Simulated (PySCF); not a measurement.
```yaml
atoms:
  - { symbol: C, position_ang: [0.1611, 2.4865, -0.2267] }
  - { symbol: C, position_ang: [0.1947, 1.1916, 0.0108] }
  - { symbol: Si, position_ang: [0.9231, -0.3140, -0.8773] }
  - { symbol: O, position_ang: [2.3239, -0.7591, -0.2010] }
  - { symbol: C, position_ang: [-0.5223, -1.4853, -0.4240] }
  - { symbol: C, position_ang: [-1.4955, -0.7199, 0.4602] }
  - { symbol: S, position_ang: [-0.5494, 0.4825, 1.5070] }
  - { symbol: O, position_ang: [0.5652, -0.2954, 2.0844] }
  - { symbol: H, position_ang: [-0.3177, 3.1860, 0.4428] }
  - { symbol: H, position_ang: [0.6153, 2.9083, -1.1095] }
  - { symbol: H, position_ang: [1.1992, -0.1256, -2.2895] }
  - { symbol: H, position_ang: [2.3210, -0.8456, 0.7577] }
  - { symbol: H, position_ang: [-1.0510, -1.8893, -1.2861] }
  - { symbol: H, position_ang: [-0.1288, -2.3365, 0.1325] }
  - { symbol: H, position_ang: [-2.0624, -1.3685, 1.1270] }
  - { symbol: H, position_ang: [-2.1840, -0.1070, -0.1196] }
```

Geometry: GFN2-xTB.

These are results of CAM-B3LYP/def2-SVPD, SCF density, gas phase (PySCF 2.14.0), not measurements.

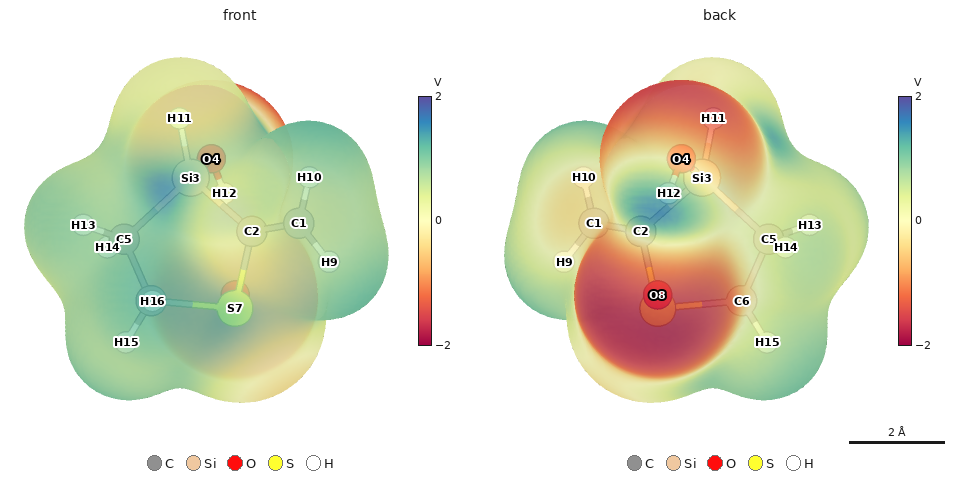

C4H8O2SSi. The electrostatic potential painted on the density surface at 0.002 e/bohr³, seen from the front and from behind; red is negative and blue positive.

### Where is the surface potential most negative and most positive?

The most negative region (about −1.9 V, or −44 kcal/mol for a unit charge) lies over O8, the most positive (about +1.5 V, or +35 kcal/mol for a unit charge) over Si3 and H12. O8 is a likely acceptor of a hydrogen bond.

### What dipole moment does the calculation give?

Its dipole moment is 3.91 D.

The TDDFT CAM-B3LYP/def2-SVPD run behind this (16 atoms in its input) took 2.1 min of wall time on one thread of Arm Neoverse V1, with a peak memory of 1 GiB. The host was shared with other jobs, which can slow a run.
